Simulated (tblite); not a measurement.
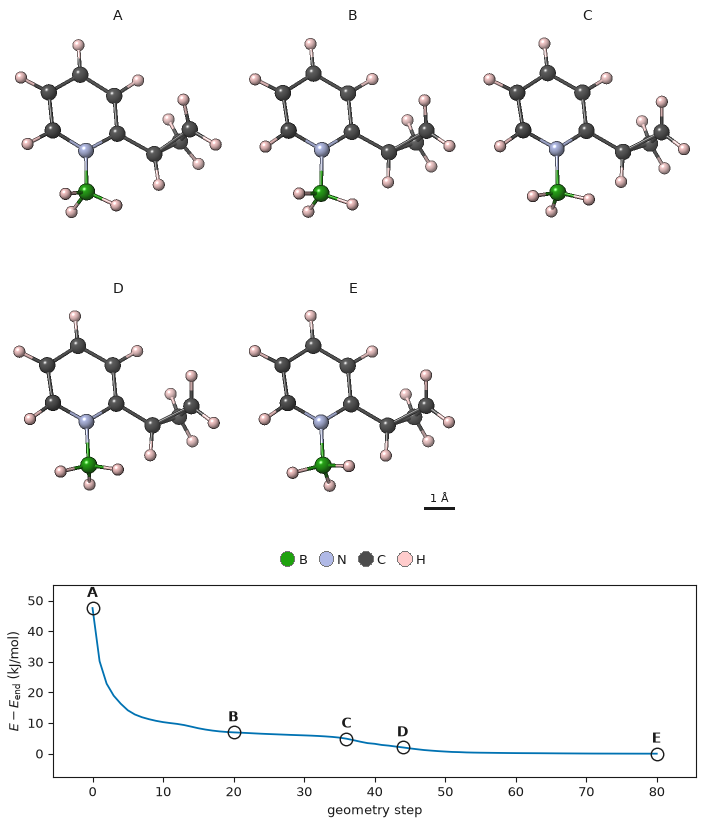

Frames of a relaxation of C$_{8}$H$_{12}$BN, marked on the history of the run. The picture is a ball-and-stick view, seen at a tilt.

The calculation used GFN2-xTB geometry optimisation, gas phase (tblite). 

### What happens along the run?

The largest move after the best rigid fit is that of an H atom, 0.80 Å. Largest moves by element: H 0.80 Å, C 0.14 Å, B 0.05 Å, N 0.05 Å. Among the contacts that change: B–N 1.513 → 1.576 Å, B–H 1.155 → 1.196 Å, C–H 1.115 → 1.078 Å, C–N 1.351 → 1.331 Å. Bond angles that change, for instance: N–B–H 118.2° → 106.7°, C–C–H 122.7° → 113.1°, C–C–C 114.3° → 120.5°. Groups turn about B–N by about 35°. Over 80 geometry steps the energy falls by 47.5 kJ/mol. Cost: 0.49 s on 1 thread of Arm Neoverse V2, with other jobs on the host. From step 0 to 20: an H atom moves most (0.25 Å), energy −40.6 kJ/mol. From step 20 to 36: an H atom moves most (0.29 Å), energy −2.06 kJ/mol. From step 36 to 44: an H atom moves most (0.28 Å), energy −2.85 kJ/mol. From step 44 to 80: an H atom moves most (0.24 Å), energy −2.04 kJ/mol.
